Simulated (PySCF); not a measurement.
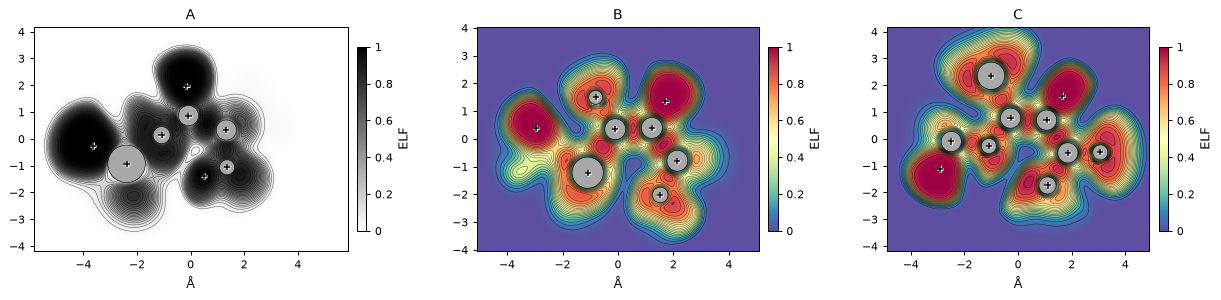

The electron localisation function of 3 systems, each on a plane through atoms (crosses mark nuclei in the plane; grey discs cover the cores).

Level of theory: PySCF 2.14.0, PBE0/pcSseg-1, SCF density, gas phase, non-relativistic.

System 1: C₄H₆ClNO₂, the plane of atoms N7, C6 and O8. Geometry: GFN2-xTB.

```json
{"atom": "C", "x (Å)": "2.0152", "y (Å)": "-1.0834", "z (Å)": "0.5478"}
{"atom": "O", "x (Å)": "0.7586", "y (Å)": "-0.5412", "z (Å)": "0.1925"}
{"atom": "C", "x (Å)": "0.5384", "y (Å)": "0.7538", "z (Å)": "0.2527"}
{"atom": "Cl", "x (Å)": "1.8504", "y (Å)": "1.7654", "z (Å)": "0.7846"}
{"atom": "C", "x (Å)": "-0.6254", "y (Å)": "1.3500", "z (Å)": "-0.0666"}
{"atom": "C", "x (Å)": "-1.8336", "y (Å)": "0.6826", "z (Å)": "-0.5293"}
{"atom": "N", "x (Å)": "-1.7319", "y (Å)": "-0.7421", "z (Å)": "-0.6414"}
{"atom": "O", "x (Å)": "-2.8445", "y (Å)": "1.2915", "z (Å)": "-0.7974"}
{"atom": "H", "x (Å)": "2.8105", "y (Å)": "-0.6967", "z (Å)": "-0.0946"}
{"atom": "H", "x (Å)": "1.9146", "y (Å)": "-2.1573", "z (Å)": "0.4052"}
{"atom": "H", "x (Å)": "2.2595", "y (Å)": "-0.8690", "z (Å)": "1.5913"}
{"atom": "H", "x (Å)": "-0.7028", "y (Å)": "2.4223", "z (Å)": "0.0176"}
{"atom": "H", "x (Å)": "-2.4547", "y (Å)": "-1.1661", "z (Å)": "-0.0653"}
{"atom": "H", "x (Å)": "-1.9544", "y (Å)": "-1.0099", "z (Å)": "-1.5970"}
```

System 2: C₃H₉NOSi, the plane of atoms C2, C4 and H12. Geometry: GFN2-xTB.

| atom | x (Å) | y (Å) | z (Å) |
| --- | --- | --- | --- |
| C | -2.1044 | -0.5101 | 0.5554 |
| C | -1.2008 | 0.1141 | -0.5222 |
| O | -0.9192 | 1.4564 | -0.2442 |
| C | 0.0598 | -0.7156 | -0.6202 |
| N | 1.1770 | -0.2906 | -0.2980 |
| Si | 2.6638 | 0.3822 | 0.1394 |
| H | -2.3680 | -1.5296 | 0.2876 |
| H | -1.5884 | -0.5127 | 1.5130 |
| H | -3.0104 | 0.0820 | 0.6492 |
| H | -1.7222 | 0.0791 | -1.4890 |
| H | -0.0356 | 1.4871 | 0.1544 |
| H | -0.0940 | -1.7477 | -0.9595 |
| H | 2.5876 | 0.4637 | 1.5983 |
| H | 2.7700 | 1.7061 | -0.4796 |
| H | 3.7848 | -0.4643 | -0.2846 |

System 3: C₄H₇FO₂S, the plane of atoms C7, C6 and H12. Geometry: GFN2-xTB, coordinate held.

```xyz
15

C     2.0048   -1.3926    0.6205
S     0.6339   -1.1009   -0.5873
O    -0.4815   -1.6456    0.2183
C     0.5136    0.6720   -0.0371
F     1.6092    1.1874    0.5625
C    -0.5574    1.4293   -0.1962
C    -1.8077    1.0383   -0.9248
O    -1.7232   -0.1478   -1.6597
H     2.2151   -2.4580    0.6025
H     2.8969   -0.8359    0.3567
H     1.6332   -1.1116    1.5978
H    -0.5627    2.4270    0.2242
H    -2.6369    1.0031   -0.2011
H    -2.0343    1.8315   -1.6472
H    -1.7094   -0.8958   -1.0379
```

### Match each panel to its system.

Panel A is system 2, C₃H₉NOSi: the plane holds C, O, N, Si and H. C–N (1.24 Å): the ELF peaks at about 0.90 between the atoms: a multiple bond. Panel B is system 3, C₄H₇FO₂S: the plane holds S, C, F, O and H. C–C (1.32 Å): the ELF peaks at about 0.90 between the atoms: a short, multiple covalent bond. Panel C is system 1, C₄H₆ClNO₂: the plane holds C, O, Cl, N and H. C–O (1.21 Å): the ELF peaks at about 0.85 between the atoms: a multiple bond.

Time and hardware: 3 timed runs behind this (PBE0/pcSseg-1 NMR shielding; inputs of 14 to 15 atoms) took 15 to 27 s of wall time each, on one thread of various AMD EPYC, Arm Neoverse and Intel Xeon processors. The hosts were shared, so the times are rough.
